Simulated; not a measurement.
# A spherical quantum dot from 20 to 25 electrons

Aim: add electrons one at a time to a parabolic well with ω = 0.341 hartree*, with a point charge of +2 at the centre, try the lowest free levels for each, keep the configuration of least energy, and see where shells close.

Program: a radial solver, version 2. Model: non-relativistic spin-polarised Kohn-Sham, exchange-only LDA, spherically averaged shells. All values are calculated.

## Step 1: What is given

* well: a parabolic well with ω = 0.341 hartree*, with a point charge of +2 at the centre
* functional: exchange-only LDA
* levels: named by radial order: 1s, 1p, 1d, 2s, 1f and so on
* units: effective atomic units, hartree* and bohr*
* configuration carried in: 1s2 1p6 1d(up 5, down 4) 2s2 (N = 19, energy 47.864147)

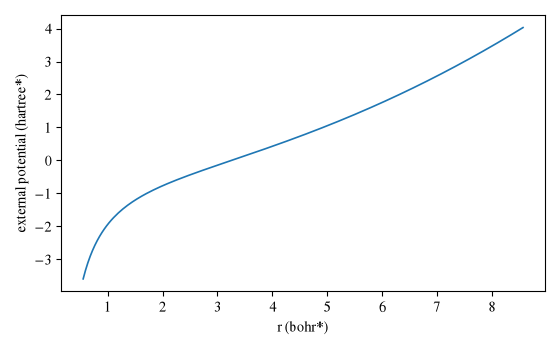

The external potential that the electrons feel.

## Step 2: N = 20

Candidate: add 1d down. The run's settings:

```ini
kind = parabolic
xc = LDAX
omega = 0.341  # hartree
z = 2  # e
electrons = 20
background = 0  # e
configuration = 1s2 1p6 1d10 2s2
```

Command:

```sh
python run_model.py task.json out
```

task.json names the series; the program runs every candidate in turn, and a move starts from the lowest state found so far. In the records, mag is the spin moment and err the last SCF error; their hartree and bohr are effective units.

Main fields of the result record, rounded:

```text
{
  "status": "converged",
  "energy_total [hartree]": 52.7909025,
  "energy_kinetic [hartree]": 7.380341,
  "energy_external [hartree]": 3.782108,
  "energy_hartree [hartree]": 46.22199,
  "energy_xc [hartree]": -4.593538,
  "energy_background [hartree]": 0.0,
  "orbitals [level, occupation, hartree, mean radius in bohr]": [
    ["1s up", 1, 4.266, 1.00468],
    ["1p up", 3, 4.86063, 3.85448],
    ["1d up", 5, 5.01354, 4.46252],
    ["2s up", 1, 4.82527, 3.89663],
    ["1s down", 1, 4.266, 1.00468],
    ["1p down", 3, 4.86063, 3.85448],
    ["1d down", 5, 5.01354, 4.46252],
    ["2s down", 1, 4.82527, 3.89663]
  ],
  "r2_mean [bohr^2]": 17.2488,
  "mag [bohr magneton]": 0,
  "err": 1.6e-09,
  "alpha [bohr^3]": 153.7153
}
```

Candidate: add 1f up. Changed: configuration = 1s2 1p6 1d(up 5, down 4) 2s2 1f(up 1, down 0).

Result:

```text
{
  "status": "converged",
  "energy_total [hartree]": 52.9459375,
  "energy_kinetic [hartree]": 7.525084,
  "energy_external [hartree]": 3.89411,
  "energy_hartree [hartree]": 46.12086,
  "energy_xc [hartree]": -4.594118,
  "energy_background [hartree]": 0.0,
  "orbitals [level, occupation, hartree, mean radius in bohr]": [
    ["1s up", 1, 4.25922, 1.00709],
    ["1p up", 3, 4.84743, 3.86227],
    ["1d up", 5, 4.99981, 4.45996],
    ["2s up", 1, 4.81193, 3.89983],
    ["1f up", 1, 5.16493, 4.85234],
    ["1s down", 1, 4.25826, 1.00307],
    ["1p down", 3, 4.86382, 3.81412],
    ["1d down", 4, 5.01977, 4.44297],
    ["2s down", 1, 4.8292, 3.86664]
  ],
  "r2_mean [bohr^2]": 17.33474,
  "mag [bohr magneton]": 2,
  "err": 1.7e-09
}
```

Candidate: add 1f down. Changed: configuration = 1s2 1p6 1d(up 5, down 4) 2s2 1f(up 0, down 1).

Result:

```text
{
  "status": "converged",
  "energy_total [hartree]": 52.9558289,
  "energy_kinetic [hartree]": 7.523627,
  "energy_external [hartree]": 3.897875,
  "energy_hartree [hartree]": 46.11796,
  "energy_xc [hartree]": -4.583638,
  "energy_background [hartree]": 0.0,
  "orbitals [level, occupation, hartree, mean radius in bohr]": [
    ["1s up", 1, 4.2577, 1.00635],
    ["1p up", 3, 4.85417, 3.82711],
    ["1d up", 5, 5.0092, 4.44216],
    ["2s up", 1, 4.81933, 3.87284],
    ["1s down", 1, 4.25901, 1.00355],
    ["1p down", 3, 4.85627, 3.85206],
    ["1d down", 4, 5.00934, 4.46226],
    ["2s down", 1, 4.82091, 3.8959],
    ["1f down", 1, 5.17428, 4.85894]
  ],
  "r2_mean [bohr^2]": 17.33716,
  "mag [bohr magneton]": 0,
  "err": 1e-09
}
```

| candidate | configuration | above the lowest (hartree*) |
| --- | --- | --- |
| add 1d down | 1s2 1p6 1d10 2s2 | lowest |
| add 1f up | 1s2 1p6 1d(up 5, down 4) 2s2 1f(up 1, down 0) | 0.155 |
| add 1f down | 1s2 1p6 1d(up 5, down 4) 2s2 1f(up 0, down 1) | 0.165 |

Lowest: 1s2 1p6 1d10 2s2.

From the same record, its empty bound levels (hartree) and its density (bohr, e/bohr³):

```text
empty: [["1f up", 5.1785], ["2p up", 5.2114], ["1g up", 5.3599], ["1f down", 5.1785], ["2p down", 5.2114], ["1g down", 5.3599]]
r: [0.1661, 0.5836, 1.001, 1.418, 1.836, 2.253, 2.671, 3.088, 3.506, 3.923, 4.341, 4.758, 5.175, 5.593, 6.01, 6.428, 6.845, 7.263, 7.68, 8.098]
n: [1.933, 0.4157, 0.1083, 0.03986, 0.02649, 0.02687, 0.03, 0.03234, 0.03257, 0.03027, 0.02565, 0.01961, 0.01334, 0.00798, 0.004172, 0.00189, 0.0007429, 0.0002519, 7.421e-05, 1.886e-05]
```

## Step 3: 21 electrons

Candidate: add 1f up. The run's settings:

```ini
kind = parabolic
xc = LDAX
omega = 0.341  # hartree
z = 2  # e
electrons = 21
background = 0  # e
configuration = 1s2 1p6 1d10 2s2 1f(up 1, down 0)
```

Main fields of the result record, rounded:

```text
{
  "status": "converged",
  "energy_total [hartree]": 58.0514645,
  "energy_kinetic [hartree]": 7.701161,
  "energy_external [hartree]": 5.301667,
  "energy_hartree [hartree]": 49.84833,
  "energy_xc [hartree]": -4.799691,
  "energy_background [hartree]": 0.0,
  "orbitals [level, occupation, hartree, mean radius in bohr]": [
    ["1s up", 1, 4.43862, 1.00174],
    ["1p up", 3, 5.03279, 3.90705],
    ["1d up", 5, 5.18162, 4.51817],
    ["2s up", 1, 4.99686, 3.94636],
    ["1f up", 1, 5.3425, 4.9136],
    ["1s down", 1, 4.43751, 1.00131],
    ["1p down", 3, 5.03955, 3.87076],
    ["1d down", 5, 5.19101, 4.49999],
    ["2s down", 1, 5.00426, 3.91831]
  ],
  "r2_mean [bohr^2]": 17.95121,
  "mag [bohr magneton]": 1,
  "err": 2.3e-10
}
```

Candidate: add 2p up. Changed: configuration = 1s2 1p6 1d10 2s2 2p(up 1, down 0).

Result:

```text
{
  "status": "converged",
  "energy_total [hartree]": 58.0859189,
  "energy_kinetic [hartree]": 7.687112,
  "energy_external [hartree]": 5.233864,
  "energy_hartree [hartree]": 49.94875,
  "energy_xc [hartree]": -4.783809,
  "energy_background [hartree]": 0.0,
  "orbitals [level, occupation, hartree, mean radius in bohr]": [
    ["1s up", 1, 4.47463, 1.02707],
    ["1p up", 3, 5.03497, 3.92646],
    ["1d up", 5, 5.18245, 4.52839],
    ["2s up", 1, 5.00078, 3.95891],
    ["2p up", 1, 5.37872, 4.03848],
    ["1s down", 1, 4.48903, 1.01302],
    ["1p down", 3, 5.04389, 3.9733],
    ["1d down", 5, 5.18824, 4.53255],
    ["2s down", 1, 5.0069, 3.9815]
  ],
  "r2_mean [bohr^2]": 17.95678,
  "mag [bohr magneton]": 1,
  "err": 6.3e-10
}
```

Candidate: move 1f up to 2p up: the same state as a run above.

| candidate | configuration | above the lowest (hartree*) |
| --- | --- | --- |
| add 1f up | 1s2 1p6 1d10 2s2 1f(up 1, down 0) | lowest |
| add 2p up | 1s2 1p6 1d10 2s2 2p(up 1, down 0) | 0.0345 |
| move 1f up to 2p up | 1s2 1p6 1d10 2s2 2p(up 1, down 0) | 0.0345 |

The series goes on from 1s2 1p6 1d10 2s2 1f(up 1, down 0).

## Step 4: Electron number 22

Candidate: add 1f up. The run's settings:

```ini
kind = parabolic
xc = LDAX
omega = 0.341  # hartree
z = 2  # e
electrons = 22
background = 0  # e
configuration = 1s2 1p6 1d10 2s2 1f(up 2, down 0)
```

Main fields of the result record, rounded:

```text
{
  "status": "converged",
  "energy_total [hartree]": 63.4755355,
  "energy_kinetic [hartree]": 8.012015,
  "energy_external [hartree]": 6.875893,
  "energy_hartree [hartree]": 53.60043,
  "energy_xc [hartree]": -5.0128,
  "energy_background [hartree]": 0.0,
  "orbitals [level, occupation, hartree, mean radius in bohr]": [
    ["1s up", 1, 4.60926, 0.999045],
    ["1p up", 3, 5.2032, 3.95702],
    ["1d up", 5, 5.34829, 4.57148],
    ["2s up", 1, 5.16682, 3.99351],
    ["1f up", 2, 5.50544, 4.96622],
    ["1s down", 1, 4.60713, 0.998378],
    ["1p down", 3, 5.21606, 3.88597],
    ["1d down", 5, 5.36617, 4.53678],
    ["2s down", 1, 5.18088, 3.93863]
  ],
  "r2_mean [bohr^2]": 18.62978,
  "mag [bohr magneton]": 2,
  "err": 1.4e-09
}
```

Candidate: add 1f down. Changed: configuration = 1s2 1p6 1d10 2s2 1f(up 1, down 1).

Result:

```text
{
  "status": "converged",
  "energy_total [hartree]": 63.4856342,
  "energy_kinetic [hartree]": 8.010294,
  "energy_external [hartree]": 6.880034,
  "energy_hartree [hartree]": 53.59693,
  "energy_xc [hartree]": -5.001622,
  "energy_background [hartree]": 0.0,
  "orbitals [level, occupation, hartree, mean radius in bohr]": [
    ["1s up", 1, 4.6076, 0.998547],
    ["1p up", 3, 5.20927, 3.92265],
    ["1d up", 5, 5.35676, 4.55525],
    ["2s up", 1, 5.17346, 3.96718],
    ["1f up", 1, 5.51502, 4.95933],
    ["1s down", 1, 4.6076, 0.998547],
    ["1p down", 3, 5.20927, 3.92265],
    ["1d down", 5, 5.35676, 4.55525],
    ["2s down", 1, 5.17346, 3.96718],
    ["1f down", 1, 5.51502, 4.95933]
  ],
  "r2_mean [bohr^2]": 18.63196,
  "mag [bohr magneton]": 0,
  "err": 1.3e-09
}
```

Candidate: add 2p up. Changed: configuration = 1s2 1p6 1d10 2s2 1f(up 1, down 0) 2p(up 1, down 0).

Result:

```text
{
  "status": "converged",
  "energy_total [hartree]": 63.5100157,
  "energy_kinetic [hartree]": 7.997077,
  "energy_external [hartree]": 6.809215,
  "energy_hartree [hartree]": 53.69697,
  "energy_xc [hartree]": -4.993242,
  "energy_background [hartree]": 0.0,
  "orbitals [level, occupation, hartree, mean radius in bohr]": [
    ["1s up", 1, 4.64471, 1.02382],
    ["1p up", 3, 5.20505, 3.97585],
    ["1d up", 5, 5.34888, 4.58092],
    ["2s up", 1, 5.17033, 4.00615],
    ["1f up", 1, 5.50539, 4.97397],
    ["2p up", 1, 5.54152, 4.06199],
    ["1s down", 1, 4.65807, 1.00883],
    ["1p down", 3, 5.22067, 3.99361],
    ["1d down", 5, 5.36346, 4.571],
    ["2s down", 1, 5.18367, 4.0062]
  ],
  "r2_mean [bohr^2]": 18.63487,
  "mag [bohr magneton]": 2,
  "err": 1.2e-09
}
```

Candidate: move 1f up to 1f down: the same state as a run above.

Candidate: move 1f up to 2p up: the same state as a run above.

| candidate | configuration | above the lowest (hartree*) |
| --- | --- | --- |
| add 1f up | 1s2 1p6 1d10 2s2 1f(up 2, down 0) | lowest |
| add 1f down | 1s2 1p6 1d10 2s2 1f(up 1, down 1) | 0.0101 |
| add 2p up | 1s2 1p6 1d10 2s2 1f(up 1, down 0) 2p(up 1, down 0) | 0.0345 |
| move 1f up to 1f down | 1s2 1p6 1d10 2s2 1f(up 1, down 1) | 0.0101 |
| move 1f up to 2p up | 1s2 1p6 1d10 2s2 1f(up 1, down 0) 2p(up 1, down 0) | 0.0345 |

Lowest: 1s2 1p6 1d10 2s2 1f(up 2, down 0).

From the same record, its empty bound levels (hartree) and its density (bohr, e/bohr³):

```text
empty: [["2p up", 5.5387], ["1g up", 5.6792], ["2d up", 5.7636], ["1f down", 5.5257], ["2p down", 5.549], ["1g down", 5.7005], ["2d down", 5.7752]]
r: [0.1726, 0.6065, 1.04, 1.474, 1.908, 2.342, 2.776, 3.209, 3.643, 4.077, 4.511, 4.945, 5.379, 5.813, 6.246, 6.68, 7.114, 7.548, 7.982, 8.416]
n: [1.883, 0.3837, 0.09643, 0.03574, 0.0251, 0.0263, 0.02962, 0.03205, 0.03241, 0.03025, 0.02573, 0.01964, 0.01325, 0.007796, 0.003966, 0.001728, 0.000644, 0.0002049, 5.581e-05, 1.3e-05]
```

(Continued in part 2 of 2.)
